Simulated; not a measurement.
# A thicker film of BaTe (001) from two thinner ones

In a field along its normal an insulating film takes a dipole p. Written as a length, p/(ε₀AE), it should grow by 1 − 1/ε for each ångström added.

Set-up. Plane waves with PAW datasets (the program's set soft_2), PBEsol; rocksalt films relaxed at a bulk in-plane lattice constant near the measured one, then held in weak fields of both signs with a dipole correction (A is the cell's area, E the outer field).

```tsv
run	distance between the outer atoms (Å)	p/(ε₀AE) (Å)
3 units	6.926	9.156
5 units	13.858	14.967
8 units	24.248	?
```

Q: Estimate the withheld value from the rows shown.

Two rows fix a line: slope = (14.967 − 9.156) / (13.858 − 6.926) = 0.8383, intercept 3.3499. That slope means ε = 1/(1 − 0.8383) = 6.18. At 24.248 it gives 0.8383 × 24.248 + 3.3499 = 23.677 Å, beyond the rows fitted. Rounding of the rows alone allows about ±0.004 Å there; two rows can't show whether the line holds.

The run itself gives 23.687 Å: a miss of +0.010 Å, or 0.0 % of the value. The length is met to within 1 %, though ε is more sensitive than the length: the two thickest films give ε = 6.22.

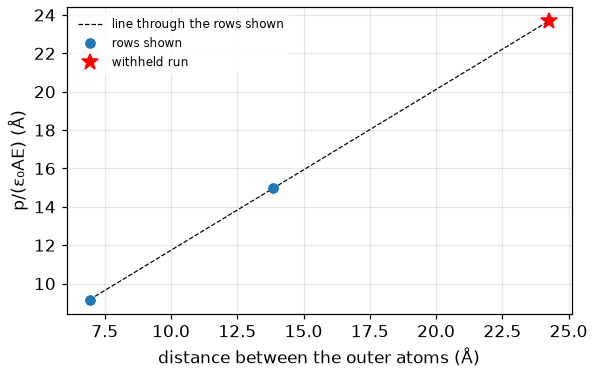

The fit and the withheld run.

**Limits.** This is the electronic response alone. A unit is one step of the cut along the normal (a plane, a pair of planes or a cell), and the layers relax along it, away from their bulk spacing where the functional's lattice constant differs from the one held.

Measured cost of this study's runs, whether or not they are used above (PBEsol, BaTe, k-mesh 6×6×1, cutoff 420 eV), all on 4 threads of Arm Neoverse V1, shared host:

| run | atoms | runs | wall time |
| --- | --- | --- | --- |
| relaxation of atoms | 6 | 3 | 28 to 29 s each |
| SCF | 6 | 3 | 10 to 12 s each |
| relaxation of atoms | 10 | 3 | 67 to 72 s each |
| SCF | 10 | 3 | 29 to 31 s each |
| relaxation of atoms | 16 | 3 | 2.8 to 3.3 min each |
| SCF and DOS | 16 | 1 | 72 s |
| SCF | 16 | 2 | 76 to 77 s each |

[Logs are printed without paths, hosts, clocks, repeated set-up lines and the standing remarks that a program may print on its own settings, such as how far it seeks lower states.]
